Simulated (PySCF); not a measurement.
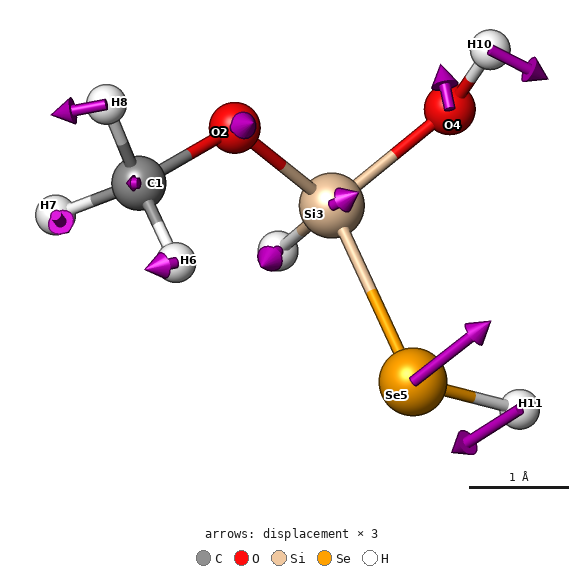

This is a relaxation of CH₆O₂SeSi. The starting structure is drawn; purple arrows show the displacements, magnified 3 times. The two geometries are superimposed by the best rigid fit.

A ball-and-stick model, seen at a tilt.

The start comes from GFN2-xTB. Its atoms were then displaced at random by about 0.01 Å.

Level of theory: PBE0-D3(BJ)/def2-SVP geometry optimisation, gas phase in PySCF. 

What happened in the run?

Answer. The Se atom moves most after the best rigid fit: 0.36 Å. Largest moves by element: Se 0.36 Å, H 0.34 Å, O 0.17 Å, Si 0.13 Å, C 0.05 Å. Some distances before and after: H–Si 1.430 → 1.484 Å, O–Si 1.601 → 1.652 Å, C–H 1.056 → 1.105 Å, H–Se 1.425 → 1.471 Å. Bond angles that change, for instance: O–Si–H 116.9° → 112.9°, Si–Se–H 96.2° → 92.6°, Si–O–H 119.6° → 116.2°. Among other motions, groups turn about O–Si by about 25°, Se–Si by about 25°. Over 19 geometry steps the energy falls by 23.6 kJ/mol.

The PBE0-D3(BJ)/def2-SVP geometry optimisation behind this (11 atoms in its input) needed 3.6 min of wall time on one thread of Arm Neoverse N1, with a peak memory of 0.51 GiB. The host was shared with other jobs.
